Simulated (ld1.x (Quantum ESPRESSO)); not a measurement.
**Pseudopotential generation for Ti: PAW, PBEsol**

Task: generate the file, and judge it by its errors in other configurations, its logarithmic derivatives, its ghosts and its cutoff.

Program: ld1.x (Quantum ESPRESSO) 7.5. Reference atom: PBEsol, scalar-relativistic, spherical and spin-unpolarised. All values are calculated.

## 1. Settings

The settings as typed:

```
element                 : titanium (Ti, Z = 22)
type                    : PAW
frozen core             : [Ne]
valence charge          : 12
reference configuration : 3s2 3p6 3d2 4s2 4p0
partial waves           : 3s (bound): rcut 1.35, rcutus 1.55 bohr; 4s (bound): rcut 1.35, rcutus 1.55 bohr; 3p (bound): rcut 1.50, rcutus 1.55 bohr; 4p (bound, empty): rcut 1.50, rcutus 1.55 bohr; 3d (bound): rcut 1.15, rcutus 1.30 bohr; 3d channel at 1.3 Ry: rcut 1.15, rcutus 1.30 bohr
local potential         : all-electron potential smoothed inside 1.25 bohr (lloc = -1)
core correction         : Bessel-smoothed model core inside 0.85 bohr
augmentation charge     : PSQ, radius 1.25 bohr
```

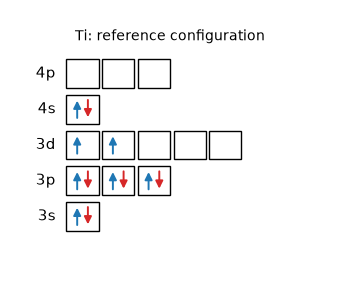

The outer shells as boxes. The arrows follow Hund's rule for the drawing; the calculation itself is spin-unpolarised.

## 2. The generation run

Contents of Ti.in:

```
 &input
   title='Ti', zed=22., rel=1, dft='PBESOL', iswitch=3,
   config='[Ar] 3d2 4s2 4p0',
   nld=3, rlderiv=1.70, eminld=-7.0, emaxld=5.0, deld=0.02
 /
 &inputp
   pseudotype=3, lpaw=.true., tm=.true., lloc=-1, rcloc=1.25,
   nlcc=.true., new_core_ps=.true., rcore=0.85,
   which_augfun='PSQ', rmatch_augfun=1.25,
   file_pseudopw='Ti.UPF', file_wfcaegen='ae.wfc', file_wfcncgen='nc.wfc', file_beta='beta', file_chi='chi', file_wfcusgen='us.wfc'
 /
6
3S  1  0   2.00   0.00  1.35  1.55  0.0
4S  2  0   2.00   0.00  1.35  1.55  0.0
3P  2  1   6.00   0.00  1.50  1.55  0.0
4P  3  1   0.00   0.00  1.50  1.55  0.0
3D  3  2   2.00   0.00  1.15  1.30  0.0
3D  3  2   0.00   1.30  1.15  1.30  0.0
 &test
   configts(1)='3s2 3p6 3d2 4s2 4p0'
 /
```

The run is started by

```bash
$ ld1.x < Ti.in > Ti.out
```

What the program wrote to Ti.out (without the banner and most projector matrices):

```text
     Program LD1 v.7.5
     --------------------------- All-electron run ----------------------------

     Ti
     scalar relativistic calculation

     atomic number is 22.00
     dft =PBESOL   lsd =0 sic =0 latt =0  beta=0.20 tr2=1.0E-14
     Exchange-correlation= PBESOL
                           (   1   4  10   8   0   0   0)
     mesh =1177 r(mesh) = 100.37945 a.u. xmin = -7.00 dx = 0.01250
     1 Ry =  13.60569312 eV, c = 137.03599908

     n l     nl                  e(Ry)          e(Ha)          e(eV)
     1 0     1S 1( 2.00)      -357.4167      -178.7084     -4862.9022
     2 0     2S 1( 2.00)       -39.4122       -19.7061      -536.2307
     2 1     2P 1( 6.00)       -32.6277       -16.3138      -443.9218
     3 0     3S 1( 2.00)        -4.5900        -2.2950       -62.4508
     3 1     3P 1( 6.00)        -2.8499        -1.4250       -38.7750
     3 2     3D 1( 2.00)        -0.3142        -0.1571        -4.2753
     4 0     4S 1( 2.00)        -0.3291        -0.1645        -4.4770
     4 1     4P 1( 0.00)        -0.1065        -0.0533        -1.4490

     final scf error:  3.3E-15 reached in  26 iterations

     Etot =   -1705.199513 Ry,    -852.599756 Ha,  -23200.421283 eV

     Ekin =    1719.319360 Ry,     859.659680 Ha,   23392.531586 eV
     Encl =   -4056.060737 Ry,   -2028.030369 Ha,  -55185.517678 eV
     Eh   =     713.404990 Ry,     356.702495 Ha,    9706.369370 eV
     Exc  =     -81.863125 Ry,     -40.931563 Ha,   -1113.804561 eV

     normalization and overlap integrals

     s(1S/1S) =  1.000000  <r> =   0.0696  <r2> =    0.0065  r(max) =   0.0455
     s(2S/2S) =  1.000000  <r> =   0.3253  <r2> =    0.1251  r(max) =   0.2682
     s(2P/2P) =  1.000000  <r> =   0.2901  <r2> =    0.1038  r(max) =   0.2196
     s(3S/3S) =  1.000000  <r> =   1.0078  <r2> =    1.1724  r(max) =   0.8685
     s(3P/3P) =  1.000000  <r> =   1.0868  <r2> =    1.3935  r(max) =   0.9016
     s(3D/3D) =  1.000000  <r> =   1.6171  <r2> =    3.5694  r(max) =   0.9841
     s(4S/4S) =  1.000000  <r> =   3.5013  <r2> =   14.1310  r(max) =   2.9196
     s(4P/4P) =  1.000000  <r> =   4.8116  <r2> =   27.3258  r(max) =   3.7960

     ------------------------ End of All-electron run ------------------------

     --------------------- Generating PAW atomic setup --------------------

      Generating local potential from pseudized AE potential:
      Matching radius rcloc =   1.2500

      Local pseudo, rcloc= 1.264 Estimated cut-off energy=    15.40 Ry

      Computing core charge for nlcc:

       r > 0.86 : true rho core
      Core charge pseudized with two Bessel functions
      Integrated core pseudo-charge :   1.14
      Wfc-us  3S rcutus= 1.543  Estimated cut-off energy=    22.29 Ry
      Wfc-us  4S rcutus= 1.543  Estimated cut-off energy=    44.53 Ry
      Wfc-us  3P rcutus= 1.543  Estimated cut-off energy=    34.55 Ry
      Wfc-us  4P rcutus= 1.543  Estimated cut-off energy=    59.82 Ry
      Wfc-us  3D rcutus= 1.296  Estimated cut-off energy=    67.13 Ry
      Wfc-us  3D rcutus= 1.296  Estimated cut-off energy=    74.32 Ry

     Required augmentation: PSQ   radius:    1.250000

     Q pseudized with Bessel functions
     Expected ecutrho=     278.4039 due to l1=  2   l2=  2

     Estimated PAW energy = -181.242598 Ryd

     The PAW screened D coefficients
     7.36964     2.84256     0.00000     0.00000     0.00000     0.00000
     2.84256     0.99243     0.00000     0.00000     0.00000     0.00000
     0.00000     0.00000     0.13404     0.18805     0.00000     0.00000
     0.00000     0.00000     0.18805     0.04004     0.00000     0.00000
     0.00000     0.00000     0.00000     0.00000    -0.83991    -0.64029
     0.00000     0.00000     0.00000     0.00000    -0.64029    -0.46606

     The PAW descreened D coefficients (US)
     1.29825     0.07437     0.00000     0.00000     0.00000     0.00000
     0.07437    -0.37164     0.00000     0.00000     0.00000     0.00000
     0.00000     0.00000     1.92766     0.10750     0.00000     0.00000
     0.00000     0.00000     0.10750    -0.07799     0.00000     0.00000
     0.00000     0.00000     0.00000     0.00000     1.22182     1.10859
     0.00000     0.00000     0.00000     0.00000     1.10859     1.05517

     ------------------- End of pseudopotential generation -------------------

     [... the all-electron block is printed once more ...]


     Computing logarithmic derivative in   1.69508
     Computing logarithmic derivative in   1.69508
     Computing the partial wave expansion
     R is outside the sphere for l=    0 j= 0.00
     R is outside the sphere for l=    0 j= 0.00
     R is outside the sphere for l=    1 j= 0.00
     R is outside the sphere for l=    1 j= 0.00
     R is outside the sphere for l=    2 j= 0.00
     R is outside the sphere for l=    2 j= 0.00

     ---------------------- Testing the pseudopotential ----------------------

     Ti
     scalar relativistic calculation

     atomic number is 22.00   valence charge is 12.00
     dft = SLA  PW   PSX  PSC   lsd =0 sic =0 latt =0  beta=0.20 tr2=1.0E-14
     mesh =1177 r(mesh) = 100.37945 xmin = -7.00 dx = 0.01250

     n l     nl             e AE (Ry)        e PS (Ry)    De AE-PS (Ry)
     1 0     3S   1( 2.00)       -4.59005       -4.59002       -0.00003
     2 1     3P   1( 6.00)       -2.84991       -2.84988       -0.00003
     3 2     3D   1( 2.00)       -0.31423       -0.31421       -0.00002
     2 0     4S   1( 2.00)       -0.32905       -0.32905       -0.00001
     3 1     4P   1( 0.00)       -0.10650       -0.10650       -0.00000

     eps = 5.2E-15  iter =  7

     Etot =   -1705.199513 Ry,    -852.599756 Ha,  -23200.421283 eV
     Etotps =  -181.242594 Ry,     -90.621297 Ha,   -2465.931110 eV

     Ekin =     137.157107 Ry,      68.578554 Ha,    1866.117513 eV
     Encl =    -329.520730 Ry,    -164.760365 Ha,   -4483.357930 eV
     Ehrt =      92.984245 Ry,      46.492122 Ha,    1265.115101 eV
     Ecxc =     -81.863216 Ry,     -40.931608 Ha,   -1113.805794 eV
     (Ecc =      -1.857017 Ry,      -0.928508 Ha,     -25.266000 eV)

     ---------------------- End of pseudopotential test ----------------------
```

It took 1.8 s on 1 thread of Neoverse-V1, shared host. (Generation and the later configuration tests together.)

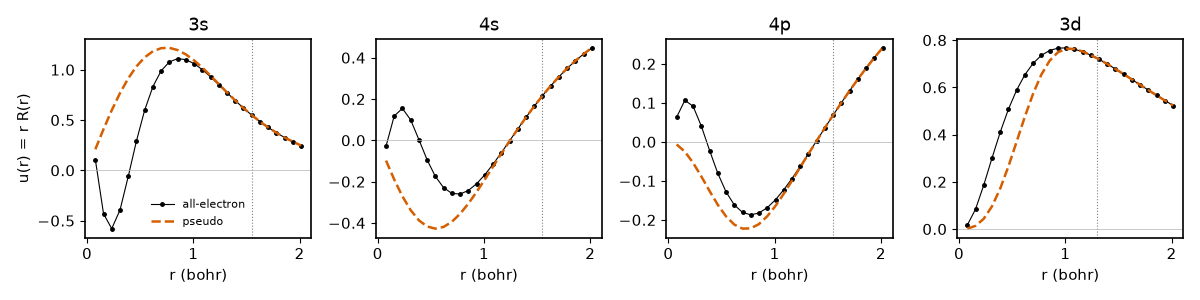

Bound waves of the atom and their pseudo partners (3s, 4s, 4p, 3d), with the matching radii dotted. The curves join 26 sampled radii, too few to resolve the innermost nodes.

## 3. Testing the new file in other configurations

Contents of Ti.test.in:

```
 &input
   title='Ti', zed=22., rel=1, dft='PBESOL', iswitch=2,
   config='[Ar] 3d2 4s2 4p0'
 /
 &test
   file_pseudo='Ti.UPF', nconf=8,
   configts(1)='3s2 3p6 3d2 4s2 4p0',
   configts(2)='3s2 3p6 3d2 4s1 4p0',
   configts(3)='3s2 3p6 3d2 4s0 4p0',
   configts(4)='3s2 3p6 3d1 4s0 4p0',
   configts(5)='3s2 3p6 3d0 4s0 4p0',
   configts(6)='3s2 3p6 3d3 4s0 4p0',
   configts(7)='3s2 3p6 3d2 4s1 4p1',
   configts(8)='3s2 3p6 3d2 4s0 4p1'
 /
```

The run is started by

```bash
$ ld1.x < Ti.test.in > Ti.test.out
```

Ti.test.out, the pseudopotential blocks:

```text
     ---------------------- Testing the pseudopotential ----------------------

     Ti
     scalar relativistic calculation

     atomic number is 22.00   valence charge is 12.00
     dft =SLA  PW   PSX  PSC   lsd =0 sic =0 latt =0  beta=0.20 tr2=1.0E-14
     mesh =1177 r(mesh) = 100.37945 xmin = -7.00 dx = 0.01250

     n l     nl             e AE (Ry)        e PS (Ry)    De AE-PS (Ry)
     1 0     3S   1( 2.00)       -4.59005       -4.59002       -0.00003
     2 1     3P   1( 6.00)       -2.84991       -2.84988       -0.00003
     3 2     3D   1( 2.00)       -0.31423       -0.31421       -0.00002
     2 0     4S   1( 2.00)       -0.32905       -0.32905       -0.00001
     3 1     4P   1( 0.00)       -0.10650       -0.10650       -0.00000

     eps = 8.7E-15  iter =  7

     Etot =   -1705.199513 Ry,    -852.599756 Ha,  -23200.421284 eV
     Etotps =  -181.242594 Ry,     -90.621297 Ha,   -2465.931116 eV

     Ekin =     137.157108 Ry,      68.578554 Ha,    1866.117526 eV
     Encl =    -329.520732 Ry,    -164.760366 Ha,   -4483.357953 eV
     Ehrt =      92.984245 Ry,      46.492123 Ha,    1265.115106 eV
     Ecxc =     -81.863216 Ry,     -40.931608 Ha,   -1113.805796 eV
     (Ecc =      -1.857017 Ry,      -0.928508 Ha,     -25.266000 eV)

     ---------------------- End of pseudopotential test ----------------------

     ---------------------- Testing the pseudopotential ----------------------

     Ti
     [...]
     n l     nl             e AE (Ry)        e PS (Ry)    De AE-PS (Ry)
     1 0     3S   1( 2.00)       -5.12616       -5.12615       -0.00001
     2 1     3P   1( 6.00)       -3.38641       -3.38642        0.00001
     3 2     3D   1( 2.00)       -0.83681       -0.83678       -0.00002
     2 0     4S   1( 1.00)       -0.76073       -0.76072       -0.00000
     3 1     4P   1( 0.00)       -0.48378       -0.48378       -0.00000

     eps = 5.0E-15  iter =  6

     Etot =   -1704.658649 Ry,    -852.329325 Ha,  -23193.062458 eV
     Etotps =  -180.701694 Ry,     -90.350847 Ha,   -2458.571801 eV
     dEtot_ae =       0.540864 Ry
     dEtot_ps =       0.540900 Ry,   Delta E=      -0.000036 Ry

     [...]
     ---------------------- End of pseudopotential test ----------------------

     ---------------------- Testing the pseudopotential ----------------------

     Ti
     [...]
     n l     nl             e AE (Ry)        e PS (Ry)    De AE-PS (Ry)
     1 0     3S   1( 2.00)       -5.75687       -5.75686       -0.00001
     2 1     3P   1( 6.00)       -4.01591       -4.01595        0.00004
     3 2     3D   1( 2.00)       -1.44228       -1.44224       -0.00004
     2 0     4S   1( 0.00)       -1.22415       -1.22415        0.00000
     3 1     4P   1( 0.00)       -0.89555       -0.89556        0.00000

     eps = 4.1E-15  iter =  9

     Etot =   -1703.668568 Ry,    -851.834284 Ha,  -23179.591725 eV
     Etotps =  -179.711548 Ry,     -89.855774 Ha,   -2445.100170 eV
     dEtot_ae =       1.530944 Ry
     dEtot_ps =       1.531046 Ry,   Delta E=      -0.000102 Ry

     [...]
     ---------------------- End of pseudopotential test ----------------------

     ---------------------- Testing the pseudopotential ----------------------

     Ti
     [...]
     n l     nl             e AE (Ry)        e PS (Ry)    De AE-PS (Ry)
     1 0     3S   1( 2.00)       -6.97033       -6.96952       -0.00080
     2 1     3P   1( 6.00)       -5.20441       -5.20374       -0.00067
     3 2     3D   1( 1.00)       -2.54634       -2.54594       -0.00040
     2 0     4S   1( 0.00)       -1.92319       -1.92302       -0.00016
     3 1     4P   1( 0.00)       -1.51809       -1.51791       -0.00019

     eps = 8.3E-15  iter =  9

     Etot =   -1701.691723 Ry,    -850.845862 Ha,  -23152.695376 eV
     Etotps =  -177.734928 Ry,     -88.867464 Ha,   -2418.206884 eV
     dEtot_ae =       3.507790 Ry
     dEtot_ps =       3.507666 Ry,   Delta E=       0.000123 Ry

     [...]
     ---------------------- End of pseudopotential test ----------------------

     ---------------------- Testing the pseudopotential ----------------------

     Ti
     [...]
     n l     nl             e AE (Ry)        e PS (Ry)    De AE-PS (Ry)
     1 0     3S   1( 2.00)       -8.35886       -8.35637       -0.00249
     2 1     3P   1( 6.00)       -6.56367       -6.56146       -0.00221
     3 2     3D   1( 0.00)       -3.83865       -3.83699       -0.00166
     2 0     4S   1( 0.00)       -2.71710       -2.71629       -0.00081
     3 1     4P   1( 0.00)       -2.24218       -2.24103       -0.00115

     eps = 5.8E-15  iter =  8

     Etot =   -1698.513370 Ry,    -849.256685 Ha,  -23109.451679 eV
     Etotps =  -174.557506 Ry,     -87.278753 Ha,   -2374.975861 eV
     dEtot_ae =       6.686143 Ry
     dEtot_ps =       6.685088 Ry,   Delta E=       0.001055 Ry

     [...]
     ---------------------- End of pseudopotential test ----------------------

     ---------------------- Testing the pseudopotential ----------------------

     Ti
     [...]
     n l     nl             e AE (Ry)        e PS (Ry)    De AE-PS (Ry)
     1 0     3S   1( 2.00)       -4.79791       -4.79815        0.00024
     2 1     3P   1( 6.00)       -3.07245       -3.07272        0.00027
     3 2     3D   1( 3.00)       -0.58624       -0.58622       -0.00002
     2 0     4S   1( 0.00)       -0.65179       -0.65180        0.00001
     3 1     4P   1( 0.00)       -0.40291       -0.40292        0.00001

     eps = 6.5E-15  iter = 10

     Etot =   -1704.658458 Ry,    -852.329229 Ha,  -23193.059853 eV
     Etotps =  -180.701371 Ry,     -90.350685 Ha,   -2458.567400 eV
     dEtot_ae =       0.541055 Ry
     dEtot_ps =       0.541223 Ry,   Delta E=      -0.000168 Ry

     [...]
     ---------------------- End of pseudopotential test ----------------------

     ---------------------- Testing the pseudopotential ----------------------

     Ti
     [...]
     n l     nl             e AE (Ry)        e PS (Ry)    De AE-PS (Ry)
     1 0     3S   1( 2.00)       -4.68842       -4.68838       -0.00004
     2 1     3P   1( 6.00)       -2.94812       -2.94810       -0.00002
     3 2     3D   1( 2.00)       -0.40399       -0.40397       -0.00002
     2 0     4S   1( 1.00)       -0.38425       -0.38424       -0.00000
     3 1     4P   1( 1.00)       -0.15232       -0.15232       -0.00000

     eps = 6.7E-15  iter =  9

     Etot =   -1704.972208 Ry,    -852.486104 Ha,  -23197.328646 eV
     Etotps =  -181.015276 Ry,     -90.507638 Ha,   -2462.838301 eV
     dEtot_ae =       0.227305 Ry
     dEtot_ps =       0.227318 Ry,   Delta E=      -0.000013 Ry

     [...]
     ---------------------- End of pseudopotential test ----------------------

     ---------------------- Testing the pseudopotential ----------------------

     Ti
     [...]
     n l     nl             e AE (Ry)        e PS (Ry)    De AE-PS (Ry)
     1 0     3S   1( 2.00)       -5.21654       -5.21651       -0.00003
     2 1     3P   1( 6.00)       -3.47607       -3.47607        0.00000
     3 2     3D   1( 2.00)       -0.91718       -0.91716       -0.00002
     2 0     4S   1( 0.00)       -0.80823       -0.80823       -0.00000
     3 1     4P   1( 1.00)       -0.52981       -0.52981       -0.00000

     eps = 5.0E-15  iter = 11

     Etot =   -1704.380907 Ry,    -852.190453 Ha,  -23189.283581 eV
     Etotps =  -180.423944 Ry,     -90.211972 Ha,   -2454.792808 eV
     dEtot_ae =       0.818606 Ry
     dEtot_ps =       0.818651 Ry,   Delta E=      -0.000044 Ry

     [...]
     ---------------------- End of pseudopotential test ----------------------
```

Energies count from the reference configuration 3s2 3p6 3d2 4s2 4p0; the error is all-electron less pseudo.

| valence configuration | charge | ΔE all-electron (eV) | error AE − PS (meV) |
| --- | --- | --- | --- |
| 3s2 3p6 3d2 4s1 4p0 | +1 | 7.359 | -0.5 |
| 3s2 3p6 3d2 4s0 4p0 | +2 | 20.830 | -1.4 |
| 3s2 3p6 3d1 4s0 4p0 | +3 | 47.726 | +1.7 |
| 3s2 3p6 3d0 4s0 4p0 | +4 | 90.970 | +14 |
| 3s2 3p6 3d3 4s0 4p0 | +1 | 7.361 | -2.3 |
| 3s2 3p6 3d2 4s1 4p1 | 0 | 3.093 | -0.2 |
| 3s2 3p6 3d2 4s0 4p1 | +1 | 11.138 | -0.6 |

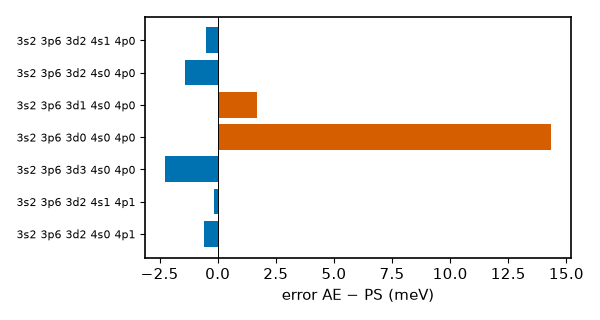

Error of the potential in each test configuration.

## 4. Scattering by logarithmic derivatives

Taken from the files of the generation run. The phase is arctan(r·u′/u) with u = r·R, unwrapped, with energies in Ry. A pole is an energy at which the radial function vanishes at the test radius. The pseudo phase is shifted by a multiple of π to meet the all-electron one at the reference energy. Levels narrower than the energy grid can be missing from the poles. Left out: p, where the overlap operator is not positive , so their phases aren't trusted. The last column is the largest difference on the grid between −1 and +1 Ry.

| channel | radius (bohr) | reference (Ry) | poles AE | poles PS | window around the reference with phases within 0.05 rad (Ry) | largest difference near zero (rad) |
| --- | --- | --- | --- | --- | --- | --- |
| s | 1.70 | -0.33 | -3.79 | -3.79 | the whole range | 0.000 |
| d | 1.70 | -0.31 | 1.16 | 1.16 | the whole range | 0.000 |

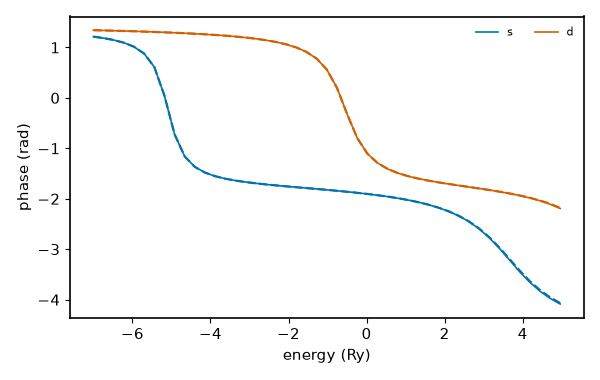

All-electron (solid) and pseudo (dashed) phases against energy.

## 5. Cutoff and ghost test in a Bessel basis

This step uses the generator's waves and projectors in a separate script. Basis: spherical Bessel functions vanishing at 20 bohr, q² up to the cutoff; potential fixed at the reference.

No cutoffs are read. The overlap operator is not positive in p (lowest eigenvalue -0.151), so the test is not defined there. The ghost test is not conclusive.

## 6. Outcome

| quantity | value |
| --- | --- |
| cutoffs | not determined |
| bound ghosts | not determined |
| largest test error (AE − PS) | +14 meV, for 3s2 3p6 3d0 4s0 4p0 |
| largest phase difference near zero energy, channels read | 0.000 rad |
| lowest eigenvalue of the overlap (Bessel basis) | -0.151 (p) |
| density cutoff estimated by the generator | 278 Ry |

In words: The overlap operator is not positive definite in p, so a plane-wave run would break down once the basis is large enough. By total energies transferability is good: the largest error is 14 meV on 91.0 eV, for 3s2 3p6 3d0 4s0 4p0. No cutoffs are read. Ghosts could not be judged. Near zero energy the phases of the channels with partial waves that could be evaluated agree within 0.001 rad. These are tests on the free atom; a crystal test is still owed.
